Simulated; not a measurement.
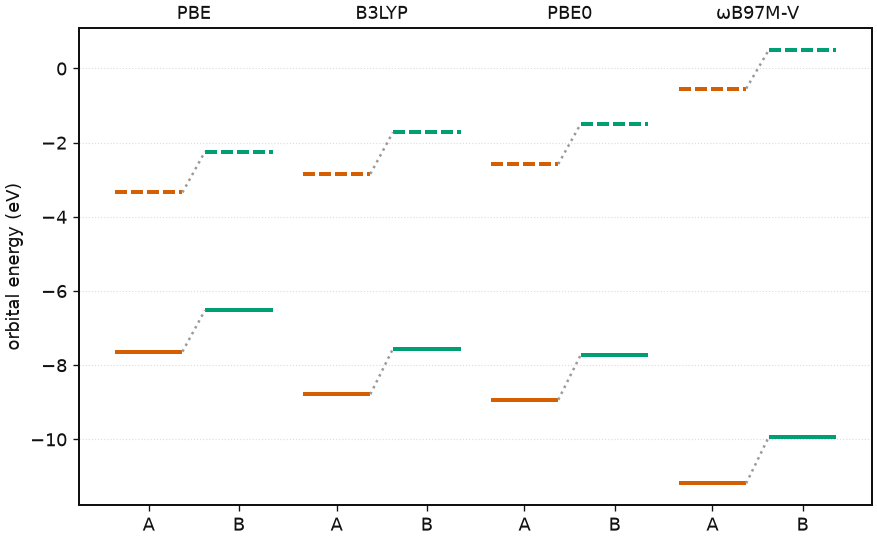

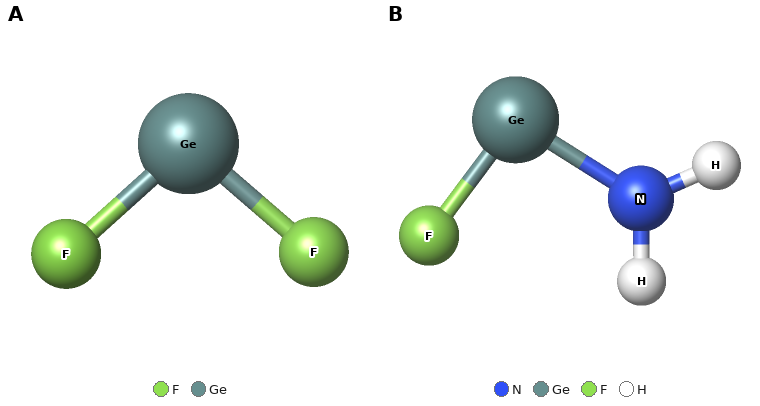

One change: A, GeF₂ (SMILES [F][Ge][F]), becomes B, GeNH₂F (SMILES [NH2][Ge][F]). F on Ge is replaced by NH₂. HOMO (solid) and LUMO (dashed) computed in def2-TZVPP at PBE0-D4/def2-TZVP geometries, both minima by their frequencies, gas phase. Empty levels above zero depend strongly on the basis.

**What does the change do to HOMO and LUMO?**

PBE: the HOMO rises by 1.12 eV, the LUMO rises by 1.10 eV, and the separation goes from 4.29 to 4.28 eV. B3LYP: the HOMO rises by 1.22 eV, the LUMO rises by 1.12 eV, and the separation goes from 5.94 to 5.84 eV. PBE0: the HOMO rises by 1.22 eV, the LUMO rises by 1.09 eV, and the separation goes from 6.36 to 6.23 eV. ωB97M-V: the HOMO rises by 1.25 eV, the LUMO rises by 1.04 eV, and the separation goes from 10.64 to 10.43 eV.

**Do the functionals agree on the effect?**

They agree on the direction for both levels; the HOMO shift lies between 1.12 and 1.25 eV and the LUMO shift between 1.04 and 1.12 eV, while the separations themselves differ by up to 6.4 eV between functionals.
